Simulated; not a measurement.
# AgCl (silver chloride) at RPA@r2SCANh/Sapporo-DZP (accuracy low)

What is the vertical ionisation energy of AgCl (silver chloride) at RPA@r2SCANh/Sapporo-DZP (accuracy low)? 

The calculation is run with an electronic-structure code.

**1. The molecule**

AgCl has 2 atoms, charge 0, and is taken as a singlet. As SMILES, `[Cl][Ag]`. The coordinates come from a PBE0-D4/def2-TZVP relaxation.

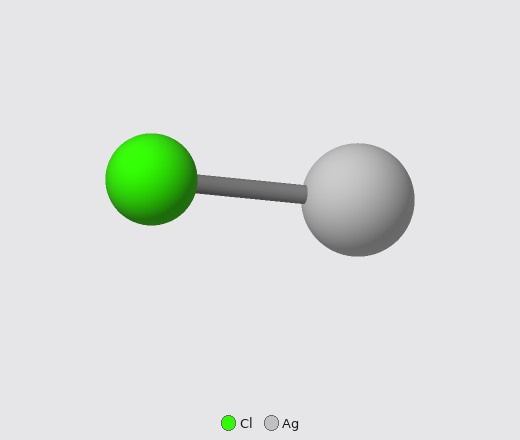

The structure, seen from a chosen angle (chlorine green, silver light grey).

**2. The energy at RPA@r2SCANh/Sapporo-DZP (accuracy low)**

The input, in.yaml:

```yaml
crystal:
  periodic: [false, false, false]
  atoms:
    - {symbol: Cl, position_ang: [0.987600, -0.377500, 0.491000]}
    - {symbol: Ag, position_ang: [-0.958100, 0.317400, -0.487000]}
basis:
  gaussian: {orbitals: Sapporo-DZP.json}
accuracy: low
total_charge: 0
correlation: {method: rpa, frozen_orbitals: {Ag: 14, Cl: 5}}
hamiltonian: {xc: {name: r2SCANh}, pseudopotentials: {relativity: none}}
```

The basis set Sapporo-DZP is read from a file made from the Basis Set Exchange's data (not shown).

On the command line:

```bash
$ dft run in.yaml --threads 1 --pin off --max-ram 2610MiB --events-out events.jsonl --progress --plain --runs-dir runs
```

The log of the run:

```text
Warning: RAYON_NUM_THREADS=1 ignored (pool sized by the plan → 1); use --threads N
Functional definition: r2SCANh
  name "r2SCANh"
  parameter a = 0.1
  parameter k0 = 0.174
  parameter k1 = 0.065
  parameter a1 = 4.9479
  exchange = (1 - a)*r2scan_x(k0 = k0, k1 = k1, a1 = a1) + a*exact_x
  correlation = r2scan_c
704 factors; integrals over basis functions are off by at most 3.3e-4 eV
mean field evaluation 1: about -154018.9962 eV, gradient 3.7e1 eV
mean field evaluation 2: about -154019.0014 eV, gradient 3.7e1 eV
mean field evaluation 4: about -154021.1684 eV, gradient 6.0e-1 eV
mean field evaluation 8: about -154021.1682 eV, gradient 2.0e-1 eV
mean field evaluation 16: about -154021.1683 eV, gradient 2.0e-6 eV
mean field -154021.16833513 eV, -5660.1735370185 hartree, gradient 2.0e-6 eV, S^2 0.000000; 0 other end points of the search recorded, 0 dependent functions left out
19 core orbitals not correlated: weight in the atoms' cores, before any rotation towards them, 1.000 or more for the frozen orbitals, at most 0.000 for the correlated occupied ones
reference -153937.57706637 eV, -5657.1016145517 hartree; 13, 13 occupied and 35, 35 virtual orbitals, 704 factors
Total energy: -153959.12172153 eV, -5657.8933660254 hartree
```

It took 7.2 s on 1 thread of Arm Neoverse V2, shared host.

**3. The doublet cation**

The input, in.yaml:

```yaml
crystal:
  periodic: [false, false, false]
  atoms:
    - {symbol: Cl, position_ang: [0.987600, -0.377500, 0.491000]}
    - {symbol: Ag, position_ang: [-0.958100, 0.317400, -0.487000]}
basis:
  gaussian: {orbitals: Sapporo-DZP.json}
magnetization: {spin_polarized: true, initial_magnetization: 1}
correlation: {method: rpa, frozen_orbitals: {Ag: 14, Cl: 5}}
total_charge: 1
hamiltonian: {xc: {name: r2SCANh}, pseudopotentials: {relativity: none}}
accuracy: low
```

The basis set Sapporo-DZP is read from a file made from the Basis Set Exchange's data (not shown).

On the command line:

```bash
$ dft run in.yaml --threads 1 --pin off --max-ram 2610MiB --events-out events.jsonl --progress --plain --runs-dir runs
```

The log of the run, cut to the lines that bear on the results:

```text
Warning: RAYON_NUM_THREADS=1 ignored (pool sized by the plan → 1); use --threads N
[... 2 set-up lines as earlier in the session ...]
[...]
704 factors; integrals over basis functions are off by at most 3.3e-4 eV
[...]
mean field -154011.28795043 eV, -5659.8104395778 hartree, gradient 2.0e-6 eV, S^2 0.755353; 7 other end points of the search recorded, 0 dependent functions left out
19 core orbitals not correlated: weight in the atoms' cores, before any rotation towards them, 1.000 or more for the frozen orbitals, at most 0.000 for the correlated occupied ones
reference -153928.93487631 eV, -5656.7840199249 hartree; 13, 12 occupied and 35, 36 virtual orbitals, 704 factors
Total energy: -153949.51346843 eV, -5657.5402692365 hartree
```

It took 41 s on 1 thread of Arm Neoverse V2, shared host; peak memory 0.27 GiB.

**4. What came out**

Level: RPA@r2SCANh/Sapporo-DZP (accuracy low), 19 core orbitals frozen.

```
                                          quantity           value
                        singlet AgCl: total energy  -5657.89337 Eh
    singlet AgCl: RPA correlation energy (valence)      -791.8 mEh
                      doublet cation: total energy  -5657.54027 Eh
  doublet cation: RPA correlation energy (valence)      -756.2 mEh
 doublet cation: ⟨S²⟩ of the reference determinant           0.755
vertical ionisation energy (to the doublet cation)        9.608 eV
```

In words: The vertical ionisation energy comes to 9.61 eV (222 kcal/mol). The accuracy setting (singlet AgCl) is loose, so the last digits carry no meaning. The accuracy setting (doublet cation) is loose, so the last digits carry no meaning.
